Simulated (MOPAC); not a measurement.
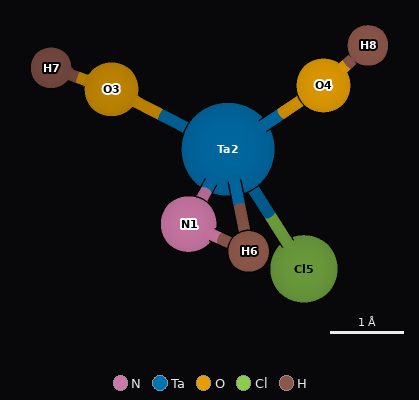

*The structure as given in the input (ball-and-stick view, seen at a tilt; atoms are numbered from 1 in the order of the input). Sticks mark near contacts.*

# Run report: TaNH3ClO2, frequency calculation (part 1 of 2)

- system: TaNH3ClO2
- method: PM6-DH+, closed shell, dispersion DH+ (MOPAC 23.2.5)

The geometry was optimised with PM6-DH+.

Log
```
MOPAC v23.2.5
PM6-DH+ CALCULATION RESULTS

 *  PM6-DH+    - CORRECT DISPERSION AND HYDROGEN BOND TERMS USING PM6-DH+
 *  FORCE      - FORCE CALCULATION SPECIFIED
 *  THREADS=1  - MULTI-THREADING NOT USED
 *  AUX        - OUTPUT AUXILIARY INFORMATION
 *  THERMO     - THERMODYNAMIC QUANTITIES TO BE CALCULATED
THERMO FORCE PM6-DH+ AUX(PRECISION=6) THREADS=1

   ATOM   CHEMICAL          X               Y               Z
  NUMBER   SYMBOL      (ANGSTROMS)     (ANGSTROMS)     (ANGSTROMS)

     1       N         -0.58759200  *   0.86648100  *   0.71117700  *
     2      Ta          0.22711800  *   0.00660700  *  -0.37186100  *
     3       O          1.84493000  *  -0.20976400  *   0.54819800  *
     4       O         -0.99233700  *  -1.41750800  *  -0.61640700  *
     5      Cl          0.01990500  *   1.59225200  *  -2.19969900  *
     6       H         -1.64346700  *   0.85329700  *   0.46522600  *
     7       H          2.54743200  *  -0.22728800  *   1.10201100  *
     8       H         -1.39307900  *  -2.17523200  *  -0.83197500  *

          CARTESIAN COORDINATES

    NO.       ATOM           X           Y           Z

     1         N         -0.5876      0.8665      0.7112
     2        Ta          0.2271      0.0066     -0.3719
     3         O          1.8449     -0.2098      0.5482
     4         O         -0.9923     -1.4175     -0.6164
     5        Cl          0.0199      1.5923     -2.1997
     6         H         -1.6435      0.8533      0.4652
     7         H          2.5474     -0.2273      1.1020
     8         H         -1.3931     -2.1752     -0.8320

 "Third-Generation Hydrogen-Bonding Corrections for Semiempirical QM Methods and Force Fields"

           Empirical Formula: H3 N O2 Ta Cl  =     8 atoms

      MOLECULAR POINT GROUP   :   C1

      RHF CALCULATION, NO. OF DOUBLY OCCUPIED LEVELS = 16

          *********************************************
          *                                           *
          *                 WARNING                   *
          *                                           *
          *********************************************

          Dispersion parameters missing for Tantalum

          *********************************************
          *                                           *
          *              END OF WARNING               *
          *                                           *
          *********************************************

          HEAT OF FORMATION =    -214.865123 KCALS/MOLE

          CARTESIAN COORDINATE DERIVATIVES

   NUMBER  ATOM         X            Y            Z

     1       N     -0.004859     0.002104    -0.006320
     2      Ta     -0.000242    -0.004178     0.001268
     3       O     -0.002333     0.002251     0.002500
     4       O      0.007152     0.006447    -0.001953
     5      Cl      0.001304    -0.004566    -0.003438
     6       H      0.002826     0.004840     0.004196
     7       H     -0.001109    -0.001967     0.001876
     8       H     -0.002742    -0.004924     0.001879

 DIPOLE           X         Y         Z       TOTAL
 POINT-CHG.    -2.336     1.958     3.858     4.917
 HYBRID         0.903    -0.419     0.405     1.075
 SUM           -1.433     1.539     4.263     4.754

          GRADIENT NORM =   0.01810

          MOLECULAR WEIGHT =  265.43

          ROTATIONAL CONSTANTS IN CM(-1)

          A =    0.11744886   B =    0.06278718   C =    0.05240735

           PRINCIPAL MOMENTS OF INERTIA IN UNITS OF 10**(-40)*GRAM-CM**2

          A =      238.3399   B =      445.8355   C =      534.1379

          ORIENTATION OF MOLECULE IN FORCE CALCULATION

    NO.       ATOM         X         Y         Z

     1          N      -1.5914    0.1297    0.1680
     2         Ta       0.0136    0.1297    0.1680
     3          O       0.3299    1.9764    0.1680
     4          O       0.3226   -0.9465    1.6916
     5         Cl       0.2923   -1.1960   -1.8478
     6          H      -1.9544   -0.8541    0.4436
     7          H       0.3221    2.8711    0.1667
     8          H       0.6705   -1.3758    2.3814

    FIRST DERIVATIVES WILL BE USED IN THE CALCULATION OF SECOND DERIVATIVES

          ESTIMATED TIME TO COMPLETE CALCULATION =        0.75 SECONDS

    FOR POINT-GROUP C1   THERE ARE   1 UNIQUE SYMMETRY FUNCTIONS.

 STEP:   1 TIME =     0.02 SECS, INTEGRAL =      0.02 TIME LEFT: 172799.97
 STEP:   2 TIME =     0.02 SECS, INTEGRAL =      0.03 TIME LEFT: 172799.95
 STEP:   3 TIME =     0.01 SECS, INTEGRAL =      0.04 TIME LEFT: 172799.95
 STEP:   4 TIME =     0.02 SECS, INTEGRAL =      0.05 TIME LEFT: 172799.93
 STEP:   5 TIME =     0.02 SECS, INTEGRAL =      0.07 TIME LEFT: 172799.91
 STEP:   6 TIME =     0.01 SECS, INTEGRAL =      0.08 TIME LEFT: 172799.91
 STEP:   7 TIME =     0.02 SECS, INTEGRAL =      0.09 TIME LEFT: 172799.89
 STEP:   8 TIME =     0.02 SECS, INTEGRAL =      0.11 TIME LEFT: 172799.88
 STEP:   9 TIME =     0.01 SECS, INTEGRAL =      0.12 TIME LEFT: 172799.87
 STEP:  10 TIME =     0.02 SECS, INTEGRAL =      0.13 TIME LEFT: 172799.85
 STEP:  11 TIME =     0.02 SECS, INTEGRAL =      0.15 TIME LEFT: 172799.84
 STEP:  12 TIME =     0.01 SECS, INTEGRAL =      0.16 TIME LEFT: 172799.83
 STEP:  13 TIME =     0.02 SECS, INTEGRAL =      0.17 TIME LEFT: 172799.81
 STEP:  14 TIME =     0.01 SECS, INTEGRAL =      0.18 TIME LEFT: 172799.80
 STEP:  15 TIME =     0.01 SECS, INTEGRAL =      0.19 TIME LEFT: 172799.80
 STEP:  16 TIME =     0.01 SECS, INTEGRAL =      0.20 TIME LEFT: 172799.79
 STEP:  17 TIME =     0.01 SECS, INTEGRAL =      0.20 TIME LEFT: 172799.78
 STEP:  18 TIME =     0.02 SECS, INTEGRAL =      0.22 TIME LEFT: 172799.77
 STEP:  19 TIME =     0.01 SECS, INTEGRAL =      0.23 TIME LEFT: 172799.76
 STEP:  20 TIME =     0.01 SECS, INTEGRAL =      0.23 TIME LEFT: 172799.75
 STEP:  21 TIME =     0.02 SECS, INTEGRAL =      0.25 TIME LEFT: 172799.73
 STEP:  22 TIME =     0.01 SECS, INTEGRAL =      0.26 TIME LEFT: 172799.73
 STEP:  23 TIME =     0.02 SECS, INTEGRAL =      0.27 TIME LEFT: 172799.71
 STEP:  24 TIME =     0.02 SECS, INTEGRAL =      0.29 TIME LEFT: 172799.70

(To convert to Hartree/Bohr^2, multiply by (10^(-21) x N x a0^2)/(4.184 x 627.51) =  0.0642)

           FORCE MATRIX IN MILLIDYNES/ANGSTROM

                  N  1      Ta  2       O  3       O  4      Cl  5       H  6
 ------------------------------------------------------------------------------
     N    1   8.559836
    Ta    2   6.839718  12.967686
     O    3   0.738502   4.346866   7.305177
     O    4   0.754780   4.149673   0.449425   7.040255
    Cl    5   0.616374   1.279638   0.287423   0.281846   1.472027
     H    6   3.171170   1.215654   0.139503   0.120610   0.049244   4.012471
     H    7   0.161165   0.809076   2.679614   0.022193   0.024500   0.062259
     H    8   0.144731   0.658367   0.030455   2.681752   0.029866   0.040811

                  H  7       H  8
 ------------------------------
     H    7   3.345933
     H    8   0.015377   3.316256

          HEAT OF FORMATION =    -214.865123 KCALS/MOLE

          ZERO POINT ENERGY      21.171 KCAL/MOL

           NORMAL COORDINATE ANALYSIS (Total motion = 1 Angstrom)

   Root No.       1         2         3         4         5         6         7         8

                 1 A       2 A       3 A       4 A       5 A       6 A       7 A       8 A

                  78.2     119.7     156.1     262.4     289.3     300.9     437.5     500.4

           1    0.0036    0.0274   -0.0323    0.0054   -0.0115   -0.0024    0.0001    0.0036
           2   -0.0018   -0.0175    0.0238    0.1135    0.0241    0.1858   -0.0180    0.0307
           3    0.0112   -0.0341    0.0569    0.2508   -0.0913   -0.0758   -0.0488    0.0013
           4    0.0018    0.0235   -0.0286    0.0076    0.0143   -0.0010    0.0011   -0.0012
           5    0.0210   -0.0088   -0.0111   -0.0110   -0.0347   -0.0127   -0.0010   -0.0006
           6   -0.0189   -0.0048   -0.0146   -0.0240   -0.0425    0.0105   -0.0004    0.0022
           7   -0.0266   -0.0831    0.1249   -0.0764   -0.0387   -0.0913    0.0074   -0.0023
           8    0.0299    0.0057   -0.0460    0.0064   -0.0206    0.0048    0.0144   -0.0108
           9    0.1762    0.0973    0.0923   -0.0091    0.0414    0.0051    0.0192   -0.0048
          10    0.0188   -0.0804    0.1016   -0.1118    0.0372    0.1007   -0.0255   -0.0102
          11   -0.0493    0.1221    0.1270   -0.0178    0.0511    0.0041   -0.0052   -0.0204
          12   -0.0793    0.1127    0.0446    0.0107    0.0209   -0.0143   -0.0084    0.0132
          13   -0.0076   -0.0511    0.0496    0.0468   -0.0615    0.0118   -0.0030    0.0001
          14   -0.0945   -0.0104    0.0063    0.0121    0.1523   -0.0186   -0.0001    0.0004
          15    0.0483   -0.0631   -0.0175    0.0158    0.2267   -0.0206    0.0064   -0.0025
          16    0.0339    0.0260   -0.0393   -0.0625   -0.0523   -0.1883   -0.0775   -0.0355
          17   -0.0653   -0.0293    0.0328    0.1451    0.0174    0.2963    0.1624   -0.0568
          18   -0.1604   -0.0699    0.0752    0.2443   -0.2009    0.0284    0.4233   -0.3655
          19   -0.0285   -0.1276    0.1680   -0.0797   -0.0705   -0.0977   -0.0575   -0.0282
          20    0.0288    0.0039   -0.0404   -0.0008   -0.0265   -0.0048    0.0115   -0.0078
          21    0.2681    0.1411    0.1395    0.0501    0.0677   -0.0008    0.0174   -0.0666
          22    0.0222   -0.1002    0.1086    0.0518   -0.0950   -0.0703    0.3345    0.4210
          23   -0.0798    0.1829    0.1580    0.0106    0.0545   -0.0835    0.1152    0.2313
          24   -0.1000    0.1591    0.0564   -0.0463    0.0734    0.0051   -0.0932   -0.0303

   Root No.       9        10        11        12        13        14        15        16

                 9 A      10 A      11 A      12 A      13 A      14 A      15 A      16 A

                 552.6     590.5     610.2     727.0     753.9     907.4    1040.0    2412.0

           1    0.0120    0.0008   -0.0076    0.0558    0.0654    0.1037    0.2201    0.0007
           2    0.0053    0.0045   -0.0016    0.0175    0.0060    0.0518   -0.0532    0.0005
           3   -0.0139    0.0006    0.0002   -0.0196    0.0121   -0.0151    0.0169   -0.0000
           4   -0.0008   -0.0003    0.0001   -0.0114   -0.0120   -0.0097   -0.0137   -0.0002
           5   -0.0004    0.0008    0.0007    0.0134   -0.0351   -0.0039    0.0042   -0.0000
           6    0.0005   -0.0012    0.0017   -0.0210    0.0009    0.0036   -0.0004   -0.0004
           7   -0.0471   -0.0180    0.0213    0.0143    0.0650    0.0041   -0.0074   -0.0010
           8    0.0014    0.0020   -0.0002    0.0064    0.3583   -0.0225   -0.0335   -0.0122
           9   -0.0290    0.0206   -0.0472    0.0101   -0.0036   -0.0019    0.0001    0.0003
          10   -0.0020    0.0098    0.0061    0.0572    0.0057   -0.0107    0.0013   -0.0147
          11    0.0026   -0.0393   -0.0208   -0.1532    0.0106    0.0262    0.0082    0.0207
          12    0.0157   -0.0225   -0.0138    0.2242    0.0027   -0.0384   -0.0155   -0.0314
          13   -0.0005    0.0006    0.0000    0.0016    0.0017    0.0003   -0.0010   -0.0001
          14    0.0012    0.0001   -0.0008   -0.0032    0.0021    0.0031    0.0033    0.0002
          15    0.0012    0.0001   -0.0007    0.0004   -0.0047    0.0039    0.0050    0.0003
          16    0.0953    0.0650   -0.0490    0.1716    0.0120    0.5244   -0.4648    0.0041
          17   -0.0387   -0.0051    0.0214   -0.0261   -0.0434   -0.1977    0.2708    0.0068
          18    0.0204    0.1028   -0.0127    0.1456   -0.1538    0.1068   -0.1024   -0.0041
          19    0.5605    0.2101   -0.2324   -0.1284    0.0705   -0.1556    0.0669    0.0068
          20   -0.0167   -0.0069    0.0102    0.0147    0.3100   -0.0208   -0.0276    0.2147
          21    0.3308   -0.1825    0.5165    0.0101   -0.0119    0.0176   -0.0070   -0.0001
          22    0.1140   -0.1283   -0.0674    0.0414   -0.0134    0.0336   -0.0747    0.2629
          23   -0.0580    0.3906    0.2212   -0.1936    0.0237    0.0330    0.0190   -0.3632
          24   -0.0801    0.3175    0.1759    0.1607    0.0233   -0.0489    0.0227    0.5660

   Root No.      17        18

                17 A      18 A

                2422.6    2648.6

           1   -0.0004   -0.0191
           2    0.0006   -0.0479
           3   -0.0002    0.0137
           4    0.0001   -0.0011
           5   -0.0007   -0.0006
           6    0.0001    0.0001
           7   -0.0022    0.0002
           8   -0.0394    0.0022
           9    0.0003    0.0001
          10    0.0042   -0.0000
          11   -0.0058   -0.0006
          12    0.0086    0.0009
          13   -0.0000   -0.0000
          14    0.0000   -0.0002
          15    0.0001   -0.0002
          16    0.0101    0.4556
          17    0.0123    0.7690
          18    0.0019   -0.2191
          19    0.0205   -0.0008
          20    0.7171   -0.0179
          21   -0.0027    0.0000
          22   -0.0772   -0.0004
          23    0.1082    0.0022
          24   -0.1681   -0.0028

           MASS-WEIGHTED COORDINATE ANALYSIS (NORMAL COORDINATES)

   Root No.       1         2         3         4         5         6         7         8

                 1 A       2 A       3 A       4 A       5 A       6 A       7 A       8 A

                  78.2     119.7     156.1     262.4     289.3     300.9     437.5     500.4

           1    0.0115    0.0897   -0.1043    0.0155   -0.0224   -0.0085    0.0008    0.0212
           2   -0.0060   -0.0574    0.0767    0.3266    0.0470    0.6654   -0.1049    0.1804
           3    0.0363   -0.1116    0.1835    0.7216   -0.1779   -0.2714   -0.2839    0.0075
           4    0.0204    0.2763   -0.3308    0.0781    0.1000   -0.0124    0.0224   -0.0251
           5    0.2444   -0.1034   -0.1283   -0.1138   -0.2428   -0.1632   -0.0209   -0.0134
           6   -0.2202   -0.0570   -0.1689   -0.2486   -0.2979    0.1355   -0.0074    0.0470
           7   -0.0921   -0.2908    0.4301   -0.2348   -0.0806   -0.3495    0.0459   -0.0142
           8    0.1034    0.0200   -0.1584    0.0197   -0.0429    0.0184    0.0892   -0.0677
           9    0.6093    0.3405    0.3178   -0.0281    0.0863    0.0196    0.1191   -0.0301
          10    0.0649   -0.2812    0.3500   -0.3438    0.0775    0.3852   -0.1583   -0.0641
          11   -0.1704    0.4273    0.4375   -0.0548    0.1064    0.0156   -0.0326   -0.1278
          12   -0.2740    0.3942    0.1535    0.0329    0.0435   -0.0547   -0.0522    0.0828
          13   -0.0391   -0.2664    0.2542    0.2144   -0.1906    0.0671   -0.0280    0.0012
          14   -0.4863   -0.0542    0.0322    0.0552    0.4723   -0.1062   -0.0009    0.0040
          15    0.2483   -0.3288   -0.0899    0.0725    0.7029   -0.1173    0.0589   -0.0234
          16    0.0294    0.0229   -0.0340   -0.0482   -0.0274   -0.1809   -0.1210   -0.0559
          17   -0.0566   -0.0258    0.0283    0.1120    0.0091    0.2846    0.2534   -0.0895
          18   -0.1392   -0.0614    0.0650    0.1885   -0.1050    0.0273    0.6604   -0.5757
          19   -0.0247   -0.1121    0.1453   -0.0615   -0.0368   -0.0938   -0.0898   -0.0445
          20    0.0250    0.0035   -0.0349   -0.0006   -0.0139   -0.0046    0.0180   -0.0123
          21    0.2327    0.1239    0.1206    0.0387    0.0354   -0.0007    0.0271   -0.1049
          22    0.0192   -0.0880    0.0939    0.0400   -0.0496   -0.0675    0.5219    0.6631
          23   -0.0693    0.1606    0.1366    0.0082    0.0285   -0.0802    0.1798    0.3643
          24   -0.0868    0.1397    0.0487   -0.0357    0.0384    0.0049   -0.1454   -0.0477

   Root No.       9        10        11        12        13        14        15        16

                 9 A      10 A      11 A      12 A      13 A      14 A      15 A      16 A

                 552.6     590.5     610.2     727.0     753.9     907.4    1040.0    2412.0

           1    0.0622    0.0048   -0.0414    0.1672    0.1528    0.4941    0.7860    0.0032
           2    0.0274    0.0264   -0.0087    0.0525    0.0140    0.2466   -0.1899    0.0026
           3   -0.0721    0.0038    0.0009   -0.0586    0.0284   -0.0721    0.0602   -0.0002
           4   -0.0146   -0.0056    0.0021   -0.1229   -0.1010   -0.1669   -0.1754   -0.0031
           5   -0.0068    0.0171    0.0141    0.1442   -0.2948   -0.0667    0.0545   -0.0006
           6    0.0096   -0.0255    0.0339   -0.2265    0.0072    0.0609   -0.0057   -0.0073
           7   -0.2613   -0.1123    0.1246    0.0458    0.1624    0.0209   -0.0283   -0.0051
           8    0.0076    0.0127   -0.0011    0.0205    0.8946   -0.1145   -0.1277   -0.0630
           9   -0.1608    0.1282   -0.2763    0.0322   -0.0091   -0.0098    0.0005    0.0014
          10   -0.0112    0.0610    0.0358    0.1831    0.0141   -0.0542    0.0051   -0.0760
          11    0.0143   -0.2449   -0.1216   -0.4903    0.0265    0.1333    0.0313    0.1066
          12    0.0869   -0.1400   -0.0809    0.7176    0.0068   -0.1957   -0.0590   -0.1621
          13   -0.0038    0.0054    0.0000    0.0074    0.0062    0.0022   -0.0059   -0.0004
          14    0.0102    0.0010   -0.0066   -0.0154    0.0076    0.0231    0.0186    0.0014
          15    0.0097    0.0006   -0.0057    0.0019   -0.0176    0.0295    0.0284    0.0020
          16    0.1327    0.1017   -0.0720    0.1378    0.0075    0.6701   -0.4453    0.0053
          17   -0.0538   -0.0080    0.0314   -0.0210   -0.0272   -0.2527    0.2594    0.0088
          18    0.0284    0.1608   -0.0187    0.1169   -0.0964    0.1364   -0.0981   -0.0053
          19    0.7806    0.3285   -0.3416   -0.1032    0.0442   -0.1989    0.0641    0.0088
          20   -0.0233   -0.0108    0.0150    0.0118    0.1943   -0.0266   -0.0264    0.2781
          21    0.4607   -0.2855    0.7592    0.0081   -0.0074    0.0224   -0.0067   -0.0001
          22    0.1588   -0.2006   -0.0991    0.0332   -0.0084    0.0430   -0.0716    0.3406
          23   -0.0808    0.6109    0.3252   -0.1555    0.0149    0.0421    0.0182   -0.4705
          24   -0.1115    0.4965    0.2586    0.1291    0.0146   -0.0625    0.0218    0.7332

   Root No.      17        18

                17 A      18 A

                2422.6    2648.6

           1   -0.0018   -0.0758
           2    0.0031   -0.1895
           3   -0.0008    0.0544
           4    0.0021   -0.0151
           5   -0.0126   -0.0086
           6    0.0024    0.0018
           7   -0.0115    0.0009
           8   -0.2049    0.0094
           9    0.0016    0.0002
          10    0.0216   -0.0000
          11   -0.0302   -0.0023
          12    0.0447    0.0039
          13   -0.0001   -0.0001
          14    0.0002   -0.0011
          15    0.0010   -0.0014
          16    0.0132    0.4837
          17    0.0160    0.8164
          18    0.0025   -0.2326
          19    0.0268   -0.0009
          20    0.9354   -0.0190
          21   -0.0036    0.0000
          22   -0.1007   -0.0004
          23    0.1411    0.0024
          24   -0.2192   -0.0030

          DESCRIPTION OF VIBRATIONS

 VIBRATION          1    1A          ATOM PAIR     ENERGY CONTRIBUTION    RADIAL
 FREQUENCY            78.16         Ta2 -- O 3         +33.4% (233.3%)      3.5%
 TRANSITION DIPOLE   0.3518         Ta2 -- O 4         +13.5% (148.1%)     22.6%
 TRAVEL (Ang.)       0.3294         Ta2 -- Cl5         +11.4% (136.2%)      0.0%
 REDUCED MASS        7.9491         Ta2 -- H 6         +10.0% (127.3%)     18.9%
 EFFECTIVE MASS    241.0900
 FORCE CONSTANT      0.0286

 VIBRATION          2    2A          ATOM PAIR     ENERGY CONTRIBUTION    RADIAL
 FREQUENCY           119.70         Ta2 -- O 4         +32.8% (143.7%)      0.1%
 TRANSITION DIPOLE   0.4947         Ta2 -- O 3         +22.4% (118.7%)      0.1%
 TRAVEL (Ang.)       0.3042         Ta2 -- Cl5         +11.8% ( 86.1%)      5.0%
 REDUCED MASS        6.0893         N 1 -- H 6          +9.1% ( 75.9%)      0.5%
 EFFECTIVE MASS     86.3747
 FORCE CONSTANT      0.0514
```

The MOPAC run behind this (8 atoms in its input) needed 0.36 s (wall time) on one thread of Arm Neoverse N1. Command: `mopac mol.mop`. The host was shared, so the time is rough.
